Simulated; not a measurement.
## Molecular dynamics, with input and output: As$_{2}$Se

System: As$_{2}$Se.
Method: RKS r2SCAN, rpa/6-31G*.

The geometry comes from this level: PBE0-D4/def2-TZVP.

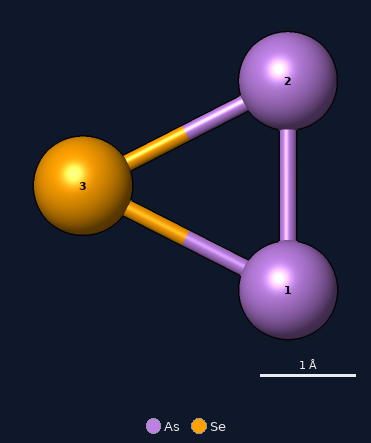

The starting structure (ball-and-stick view, seen on its broad side; atoms are numbered from 1 in the order of the input).

Input
```yaml
crystal:
  periodic: [false, false, false]
  atoms:
    - {symbol: As, position_ang: [-0.450100, 0.767215, -0.971456]}
    - {symbol: As, position_ang: [0.940468, 0.563250, 0.729724]}
    - {symbol: Se, position_ang: [-0.490368, -1.330465, 0.241733]}
basis:
  gaussian: {orbitals: "6-31G*"}
hamiltonian: {xc: {name: r2SCAN}}
correlation: {method: rpa}
md: {timestep: 0.5 fs, n_steps: 15, ensemble: nve, temperature: 1500, initial_velocities: maxwell_boltzmann, seed: 193}
scf: {omitted_lower_state_checks: [starts]}
```

Hardware: 4 threads of Intel Xeon @ 2.50GHz, 11 GiB of memory available, shared host.

Run as:
```bash
dft run in.yaml --threads 4 --pin off --events-out ev --progress --plain --max-ram 3916MiB
```

Output
```
Error: forces are implemented only for Hartree–Fock and Kohn–Sham states of molecules, for MP2, coupled cluster and FCI on these and for active spaces without a correction or with SC-NEVPT2: ask for no forces
```

What the run reported

```json
{"quantity": "outcome", "value": "refused by the program"}
```

Diagnosis

The program refused the input: “forces are implemented only for Hartree–Fock and Kohn–Sham states of molecules, for MP2, coupled cluster and FCI on these and for active spaces without a correction or with SC-NEVPT2: ask for no forces”

Time and hardware: the run behind this (3 atoms in its input) lasted 0.05 s of wall time on 4 threads of Intel Xeon Platinum 8259CL. The machine was shared, so the time is rough. The program was a development build.
